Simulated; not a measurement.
# Mg: which structure is lowest, part 4 of 4

Aim: relax 2 candidate structures of Mg by the same steps and rank them by energy.

DFT PBE, scalar-relativistic, plane waves, PAW. Earlier steps stand in the parts before.

## 8. Full relaxation (candidate B)

File input.yaml:

```yaml
crystal:
  lattice:
    - [1.6409578835, 0.9474074758, 2.4968820366]
    - [-1.6409578835, 0.9474074758, 2.4968820366]
    - [0.0, -1.8948149515, 2.4968820366]
  atoms:
    - { symbol: Mg, position: [0.5, 0.5, 0.5] }
basis:
  ecutwfc: 420
kpoints:
  mp_grid: { grid: [21, 21, 21] }
hamiltonian:
  xc: pbe
scf:
  occupations: { method: gaussian, width: 0.1 }
output:
  forces: true
  stress: true
  eigenvalues: true
relax:
  adjacent_minimum: "off"
  f_tol: 0.01
  max_steps: 80
  cell: { stress_tol: 0.05 }
```

Log:

```text
Warning: RAYON_NUM_THREADS=1 ignored (pool sized by the plan → 1); use --threads N
Engine: dft, x86_64-unknown-linux-gnu
Pseudopotentials: kind: paw
Pseudopotential: Mg, paw, valence charge 10, recommended cutoff 420 eV (normal), Mg.paw
Functional definition: PBE
  parameter kappa = 0.804
  parameter beta = 0.06672455060314922
  exchange = pbe_x(kappa = kappa, mu = beta*pi^2/3)
  correlation = pbe_c(beta = beta)
Crystal: 1 atoms, lattice volume = 23.291 Å³
Basis set: ecut = 420 eV, 471 PW (Γ), exchange–correlation on 48×48×48 points (8 copies of the dense FFT grid, shifted against one another)
Bands: 9, of which v1, the nominal top of the filled ones, is band 5 counted from 1 (4 counted from 0)
Symmetry: 12 space group operations
Space group: R-3m (ITA 166), of the structure as read, at distance tolerance 2.9e-5 Å
k-points: 891 of 9261
Non-local potential: Mg, projectors of the file, l = 0: 3, l = 1: 2, l = 2: 1
PAW form: soft (Blöchl's): semilocal exchange-correlation on the pseudo side does not see the compensation charge
PAW one-centre angular grid: Mg, 110 points (default); XC on 64 Gauss nodes
Initial density: superposition of atomic densities (neutral atoms: chi_scale 0, normalization atom), corrected by the library's trained network
Initial wavefunctions: pseudopotential atomic-orbital guess
Functional: x = pbe(κ = 0.804, μ = 0.2195149727645171), c = pbe(β = 0.06672455060314922)
SCF iter   1: F=—  HF=-1923.779234 eV  |F-HF|=—  |Δ(HF+E_count)|=         —  Δρ=4.39e-4  dr2=2.10e-5  ethr=1.77e-3  ⟨swp⟩=5.4  Hψ=56077  notcnv=0
preconditioner: auto → none  [metal: Δε(μ)=0.015 eV  Ē_g=9.800 eV  σ=0.100 eV  W_gap=0.09  n_scr=6 (ndim 8)  ℏωp=10.9 eV  f_vac=0.000  D(μ)=0.52/eV (n_scr^D=0)  sad-step TF]
SCF iter   2: F=—  HF=-1923.779357 eV  |F-HF|=—  |Δ(HF+E_count)|=   1.22e-4  Δρ=2.96e-4  dr2=1.04e-5  ethr=2.10e-7  ⟨swp⟩=2.8  Hψ=20369  notcnv=0
SCF iter   3: F=—  HF=-1923.779367 eV  |F-HF|=—  |Δ(HF+E_count)|=   9.87e-6  Δρ=8.47e-5  dr2=9.72e-7  ethr=1.04e-7  ⟨swp⟩=2.0  Hψ=9100  notcnv=0
iter 4 did not close the SCF: its close was put off for the readings that it lacked (scf_convergence_deferred on its scf_iter line)
SCF iter   4: F=-1923.779368 eV  HF=-1923.779368 eV  |F-HF|=1.96e-8  |Δ(HF+E_count)|=   1.20e-6  Δρ=1.27e-5  dr2=2.13e-8  ethr=9.72e-9  ⟨swp⟩=1.9  Hψ=8907  notcnv=0
iter 5 did not close the SCF: its close was put off for the readings that it lacked (scf_convergence_deferred on its scf_iter line)
SCF iter   5: F=-1923.779368 eV  HF=-1923.779368 eV  |F-HF|=3.95e-9  |Δ(HF+E_count)|=   1.06e-8  Δρ=5.56e-6  dr2=4.25e-9  ethr=2.13e-10  ⟨swp⟩=2.0  Hψ=10685  notcnv=0
SCF iter   6: F=-1923.779368 eV  HF=-1923.779368 eV  |F-HF|=1.33e-10  |Δ(HF+E_count)|=   2.39e-9  Δρ=1.00e-6  dr2=1.53e-10  ethr=4.25e-11  ⟨swp⟩=2.0  Hψ=26797  notcnv=0
SCF 1 converged in 6 iterations: F = -1923.779368 eV  dr2 = 1.53e-10
relax step   1: F+E_penalty+E_count = -1923.77936800 eV  Δ(F+E_penalty+E_count) = +0.000e0 eV  max|allowed force component| = 0.000e0 eV/Å  Δτ_max = 0.0000 Å  P = -0.030 GPa  Ω = 23.291 Å³  (6 SCF iters, dr2 threshold 1.00e-7 eV, accepted)
Crystal: 1 atoms, lattice volume = 23.239 Å³
Basis set: ecut = 420 eV, 447 PW (Γ), exchange–correlation on 48×48×48 points (8 copies of the dense FFT grid, shifted against one another)
Initial density: handed on by an earlier stage of this run
Initial wavefunctions: those handed on with the density
iter 1 solved again at ethr=4.57e-7 eV; its pass at ethr=3.10e-3 eV (dr2=4.57e-5 eV) is discarded
SCF iter   1: F=—  HF=-1923.788146 eV  |F-HF|=—  |Δ(HF+E_count)|=         —  Δρ=3.85e-4  dr2=4.53e-5  ethr=4.57e-7  ⟨swp⟩=2.1  Hψ=81189  notcnv=0
preconditioner: auto → none  [metal: Δε(μ)=0.010 eV  Ē_g=9.811 eV  σ=0.100 eV  W_gap=0.05  n_scr=0 (ndim 8)  ℏωp=10.9 eV  f_vac=0.000  D(μ)=0.46/eV (n_scr^D=0)]
SCF iter   2: F=—  HF=-1923.788133 eV  |F-HF|=—  |Δ(HF+E_count)|=   1.31e-5  Δρ=1.73e-4  dr2=8.92e-6  ethr=4.53e-7  ⟨swp⟩=1.0  Hψ=8019  notcnv=0
SCF iter   3: F=-1923.788130 eV  HF=-1923.788130 eV  |F-HF|=4.51e-9  |Δ(HF+E_count)|=   2.59e-6  Δρ=6.32e-6  dr2=3.28e-9  ethr=1.00e-9  ⟨swp⟩=4.8  Hψ=42763  notcnv=0
SCF 2 converged in 3 iterations: F = -1923.788130 eV  dr2 = 3.28e-9
relax step   2: F+E_penalty+E_count = -1923.78813021 eV  Δ(F+E_penalty+E_count) = -8.762e-3 eV  max|allowed force component| = 0.000e0 eV/Å  Δτ_max = 0.0000 Å  P = -0.093 GPa  Ω = 23.239 Å³  energy of the carried Pulay correction = +2.545e-6 eV  (3 SCF iters, dr2 threshold 1.00e-7 eV, accepted)
Crystal: 1 atoms, lattice volume = 22.931 Å³
Basis set: ecut = 420 eV, 459 PW (Γ), exchange–correlation on 48×48×48 points (8 copies of the dense FFT grid, shifted against one another)
iter 1 solved again at ethr=1.51e-6 eV; its pass at ethr=3.10e-3 eV (dr2=1.51e-4 eV) is discarded
SCF iter   1: F=—  HF=-1923.790790 eV  |F-HF|=—  |Δ(HF+E_count)|=         —  Δρ=6.82e-4  dr2=1.53e-4  ethr=1.51e-6  ⟨swp⟩=1.9  Hψ=81126  notcnv=0
preconditioner: auto → none  [metal: Δε(μ)=0.008 eV  Ē_g=9.892 eV  σ=0.100 eV  W_gap=0.04  n_scr=0 (ndim 8)  ℏωp=11.0 eV  f_vac=0.000  D(μ)=0.55/eV (n_scr^D=0)]
SCF iter   2: F=—  HF=-1923.790752 eV  |F-HF|=—  |Δ(HF+E_count)|=   3.79e-5  Δρ=3.01e-4  dr2=2.92e-5  ethr=1.51e-6  ⟨swp⟩=1.0  Hψ=8019  notcnv=0
SCF iter   3: F=—  HF=-1923.790739 eV  |F-HF|=—  |Δ(HF+E_count)|=   1.29e-5  Δρ=9.51e-6  dr2=8.30e-9  ethr=1.00e-9  ⟨swp⟩=5.1  Hψ=46428  notcnv=0
SCF iter   4: F=-1923.790739 eV  HF=-1923.790739 eV  |F-HF|=5.71e-11  |Δ(HF+E_count)|=   4.26e-9  Δρ=1.23e-6  dr2=2.05e-10  ethr=8.30e-11  ⟨swp⟩=2.0  Hψ=25024  notcnv=0
SCF 3 converged in 4 iterations: F = -1923.790739 eV  dr2 = 2.05e-10
relax step   3: F+E_penalty+E_count = -1923.79073879 eV  Δ(F+E_penalty+E_count) = -2.609e-3 eV  max|allowed force component| = 0.000e0 eV/Å  Δτ_max = 0.0000 Å  P = +0.315 GPa  Ω = 22.931 Å³  energy of the carried Pulay correction = +1.043e-5 eV  (4 SCF iters, dr2 threshold 1.00e-7 eV, accepted)
Crystal: 1 atoms, lattice volume = 23.150 Å³
iter 1 solved again at ethr=1.98e-8 eV; its pass at ethr=3.10e-3 eV (dr2=1.98e-6 eV) is discarded
SCF iter   1: F=—  HF=-1923.790967 eV  |F-HF|=—  |Δ(HF+E_count)|=         —  Δρ=8.22e-5  dr2=2.13e-6  ethr=1.98e-8  ⟨swp⟩=3.4  Hψ=76778  notcnv=0
preconditioner: auto → none  [metal: Δε(μ)=0.018 eV  Ē_g=9.832 eV  σ=0.100 eV  W_gap=0.10  n_scr=0 (ndim 8)  ℏωp=10.9 eV  f_vac=0.000  D(μ)=0.56/eV (n_scr^D=0)]
SCF iter   2: F=—  HF=-1923.790961 eV  |F-HF|=—  |Δ(HF+E_count)|=   6.22e-6  Δρ=3.97e-5  dr2=4.82e-7  ethr=1.98e-8  ⟨swp⟩=1.0  Hψ=8019  notcnv=0
SCF iter   3: F=-1923.790960 eV  HF=-1923.790960 eV  |F-HF|=7.96e-10  |Δ(HF+E_count)|=   9.33e-7  Δρ=1.88e-6  dr2=4.65e-10  ethr=1.00e-9  ⟨swp⟩=3.1  Hψ=30301  notcnv=0
SCF 4 converged in 3 iterations: F = -1923.790960 eV  dr2 = 4.65e-10
relax step   4: F+E_penalty+E_count = -1923.79096018 eV  Δ(F+E_penalty+E_count) = -2.214e-4 eV  max|allowed force component| = 0.000e0 eV/Å  Δτ_max = 0.0000 Å  P = -0.023 GPa  Ω = 23.150 Å³  energy of the carried Pulay correction = +6.103e-6 eV  (3 SCF iters, dr2 threshold 1.00e-7 eV, accepted)
Crystal: 1 atoms, lattice volume = 23.134 Å³
iter 1 solved again at ethr=3.12e-9 eV; its pass at ethr=3.10e-3 eV (dr2=3.12e-7 eV) is discarded
SCF iter   1: F=—  HF=-1923.790972 eV  |F-HF|=—  |Δ(HF+E_count)|=         —  Δρ=3.30e-5  dr2=3.70e-7  ethr=3.12e-9  ⟨swp⟩=2.4  Hψ=73786  notcnv=0
preconditioner: auto → none  [metal: Δε(μ)=0.029 eV  Ē_g=9.836 eV  σ=0.100 eV  W_gap=0.17  n_scr=0 (ndim 8)  ℏωp=10.9 eV  f_vac=0.000  D(μ)=0.56/eV (n_scr^D=0)]
SCF iter   2: F=—  HF=-1923.790969 eV  |F-HF|=—  |Δ(HF+E_count)|=   3.28e-6  Δρ=1.45e-5  dr2=7.12e-8  ethr=3.12e-9  ⟨swp⟩=1.0  Hψ=8019  notcnv=0
SCF iter   3: F=-1923.790969 eV  HF=-1923.790969 eV  |F-HF|=4.55e-13  |Δ(HF+E_count)|=   2.05e-8  Δρ=4.01e-7  dr2=1.73e-11  ethr=1.15e-10  ⟨swp⟩=3.7  Hψ=29116  notcnv=0
SCF 5 converged in 3 iterations: F = -1923.790969 eV  dr2 = 1.73e-11
relax step   5: F+E_penalty+E_count = -1923.79096851 eV  Δ(F+E_penalty+E_count) = -8.334e-6 eV  max|allowed force component| = 0.000e0 eV/Å  Δτ_max = 0.0000 Å  P = +0.001 GPa  Ω = 23.134 Å³  energy of the carried Pulay correction = +6.331e-6 eV  (3 SCF iters, dr2 threshold 1.15e-8 eV, accepted)
Initial wavefunctions: pseudopotential atomic-orbital guess (no wavefunctions were taken with the density)
iter 1 solved again at ethr=1.70e-8 eV; its pass at ethr=3.10e-3 eV (dr2=1.70e-6 eV) is discarded
SCF iter   1: F=—  HF=-1923.790966 eV  |F-HF|=—  |Δ(HF+E_count)|=         —  Δρ=5.37e-5  dr2=1.69e-8  ethr=1.70e-8  ⟨swp⟩=3.7  Hψ=79803  notcnv=0
preconditioner: auto → none  [metal: Δε(μ)=0.030 eV  Ē_g=9.836 eV  σ=0.100 eV  W_gap=0.17  n_scr=0 (ndim 8)  ℏωp=10.9 eV  f_vac=0.000  D(μ)=0.56/eV (n_scr^D=0)]
SCF iter   2: F=—  HF=-1923.790964 eV  |F-HF|=—  |Δ(HF+E_count)|=   2.15e-6  Δρ=2.69e-5  dr2=4.20e-9  ethr=1.69e-10  ⟨swp⟩=2.6  Hψ=11857  notcnv=0
SCF iter   3: F=—  HF=-1923.790964 eV  |F-HF|=—  |Δ(HF+E_count)|=   5.44e-7  Δρ=1.12e-6  dr2=2.32e-11  ethr=4.20e-11  ⟨swp⟩=2.4  Hψ=11712  notcnv=0
SCF iter   4: F=-1923.790964 eV  HF=-1923.790964 eV  |F-HF|=2.96e-12  |Δ(HF+E_count)|=  8.58e-10  Δρ=1.07e-7  dr2=8.61e-13  ethr=1.00e-12  ⟨swp⟩=5.9  Hψ=32571  notcnv=0
SCF 6 converged in 4 iterations: F = -1923.790964 eV  dr2 = 8.61e-13
relax step   6: F+E_penalty+E_count = -1923.79096446 eV  Δ(F+E_penalty+E_count) = +4.055e-6 eV  max|allowed force component| = 0.000e0 eV/Å  Δτ_max = 0.0000 Å  P = +0.002 GPa  Ω = 23.134 Å³  stress off target by 1.33e-2 GPa  SCF on the basis re-selected at this cell (its energy is not comparable with the rows above)  (4 SCF iters)
basis re-selected at this cell: Δ(F+E_penalty+E_count) = +4.055e-6 eV, ΔP = +0.001 GPa vs the last step (what re-selecting the basis moved, of the pressure what is left beyond the Pulay correction that the steps carried, after the strain that the cell walked since its last selection, with what the two solves' SCF thresholds leave and, on support functions, any second-order correction that the steps lacked; it is no measure of the basis error at this ecutwfc). This SCF's stress stands 1.33e-2 GPa from its target on what of the cell is left free (relax.cell.stress_tol is 5.00e-2 GPa) and its largest allowed force component is 0.00e0 eV/Å (relax.f_tol is 1.00e-2 eV/Å): within both
SCF converged after 4 iterations
Free energy (F): -1923.790964 eV
Harris-Foulkes:  -1923.790964 eV  (|F-HF|=2.96e-12)
Internal energy: -1923.788165 eV  (E = F + TS)
E sigma→0 (E₀):  -1923.789565 eV
Entropy (-TS):   -0.002799 eV (-2.799 meV/atom)
Fermi energy:    5.557021 eV
--- Per-component energies (eV) ---
  E_band       = -358.093759
  E_kinetic    = 74.788186
  E_local      = -1623.464807  (includes V_loc(G=0)·N_el)
  E_nonlocal   = 95.738938
  E_hartree    = 579.905196
  E_xc         = -28.379605
  E_vxc        = -36.609328  (∫ρ·V_xc dr)
  E_paw        = -292.563631  (= ΣΔE_a)
  E_vpaw       = -28.357146  (= ΣTr[D̂ρ^β])
  E_aug_tail   = -0.000004  (compensation charges beyond the density's cutoff)
  E_ewald      = -729.812438
  E_smearing   = -0.002799  (= −TS)
  E_closure    = -0.000000  (closes the sum)
  Σ components = -1923.790964   (vs F -1923.790964, Δ=0.00e0)
--- Forces (eV/Å), atoms counted from 1 ---
  atom   1  Mg    -0.00000000     0.00000000     0.00000000
  max |Σ_I F_I| component: 2.02e-28 eV/Å
--- Stress (GPa, compression-positive) ---
        0.009877      -0.000000       0.000000
       -0.000000       0.009877      -0.000000
        0.000000      -0.000000      -0.013350
  P = ⅓ Tr σ = 0.0021 GPa (0.021 kbar)
--- Band table (eV; the first three rows and the last of 891) ---
  k-point 0: bands = ["-70.4160", "-37.1542", "-37.1540", "-37.1540", "-1.3112", "17.8557", "17.8792", "17.8792", "19.7669"]
  k-point 1: bands = ["-70.4159", "-37.1547", "-37.1543", "-37.1541", "-1.2608", "16.9457", "17.7300", "17.7508", "19.8543"]
  k-point 2: bands = ["-70.4158", "-37.1568", "-37.1546", "-37.1544", "-1.1098", "15.4268", "17.4552", "17.4755", "19.6900"]
  k-point 890: bands = ["-70.4132", "-37.1848", "-37.1591", "-37.1587", "3.8685", "4.3880", "15.8320", "16.3896", "17.5850"]
--- Relaxed structure (5 steps of the walk, 5 accepted, 1 SCFs on fresh bases) ---
  F+E_penalty+E_count = -1923.79096446 eV   max|allowed force component| = 0.000e0 eV/Å   (the final SCF, on the basis selected at the relaxed cell)
  cell:  # Å, volume = 23.1340 Å³
    - [1.598680891303461, 0.9229988429598055, 2.6129802590707203]
    - [-1.598680891303461, 0.9229988429598055, 2.6129802590707203]
    - [-2.8056664552746336e-33, -1.8459976858672864, 2.612980259089203]
  atoms:
    - { symbol: Mg, position: [0.4999999999999999, 0.4999999999999999, 0.49999999999999994] }
```

Run time: 49 s. Hardware: 1 thread of an x86-64 CPU, shared host; peak memory 0.57 GiB.

Step by step:

| step | energy from step 1 (eV/cell) | largest force component (eV/Å) | pressure (GPa) | volume (Å³) |
| --- | --- | --- | --- | --- |
| 1 | 0.0000 | 0.0000 | -0.03 | 23.29 |
| 2 | -0.0088 | 0.0000 | -0.09 | 23.24 |
| 3 | -0.0114 | 0.0000 | 0.32 | 22.93 |
| 4 | -0.0116 | 0.0000 | -0.02 | 23.15 |
| 5 | -0.0116 | 0.0000 | 0.00 | 23.13 |
| 6 | -0.0116 | 0.0000 | 0.00 | 23.13 |

Step 1 is the start. Step 6 repeats the geometry before it on a plane-wave basis chosen anew for that cell, so its energy need not be comparable with the rows above.

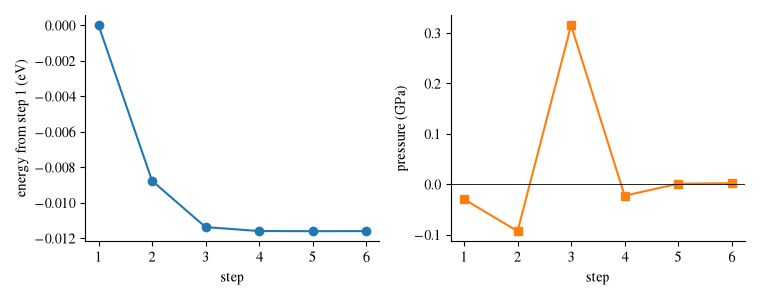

Energy and pressure along the relaxation.

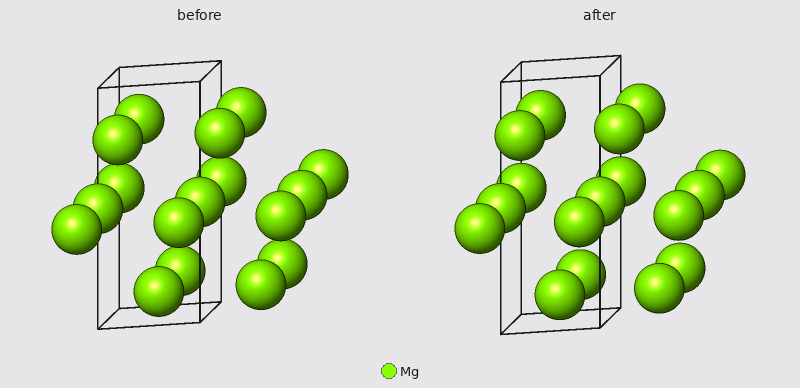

Before and after, at one scale.

Lengths and angles in the start's conventional setting:

|  | before | after | change |
| --- | --- | --- | --- |
| a (Å) | 3.282 | 3.197 | -2.6 % |
| b (Å) | 3.282 | 3.197 | -2.6 % |
| c (Å) | 7.491 | 7.839 | +4.6 % |
| volume (Å³/atom) | 23.29 | 23.13 | -0.7 % |
| shortest distance (Å) | 3.134 | 3.197 | +2.0 % |
| space group (0.01 Å) | R-3m | Fm-3m | changed |

The run keeps the 12 symmetry operations of the start, so it could not have lowered the symmetry.

## 9. What came out

This closing draws on all 4 parts. Changes of volume or cell count from the first structure of part 1.

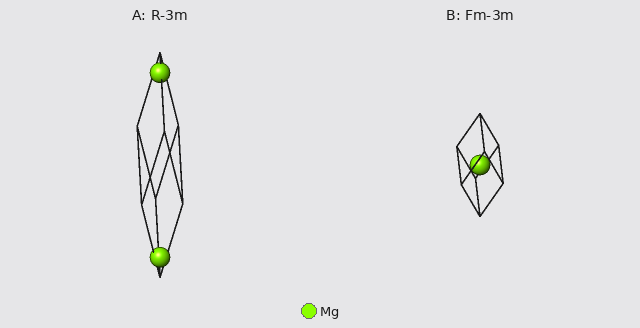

The relaxed structures, one cell each, at one scale.

| candidate | start | space group at the end | atoms | volume (Å³/atom) | energy above the lowest (meV/atom) | gap on the mesh (eV) |
| --- | --- | --- | --- | --- | --- | --- |
| B | Sb type (R-3m, No. 166) | Fm-3m | 1 | 23.13 | 0.0 | 0.00 |
| A | O type (R-3m, No. 166) | R-3m | 2 | 24.39 | 109.1 | 0.00 |

What this shows: B (Fm-3m) is lowest, 109 meV/atom under A. Other structures, not tried here, may lie lower. Candidate B ended in another space group than at the start: R-3m to Fm-3m. Where forces pass 15 eV/Å atoms stand far too close, the PAW spheres overlap strongly and those numbers are rough.
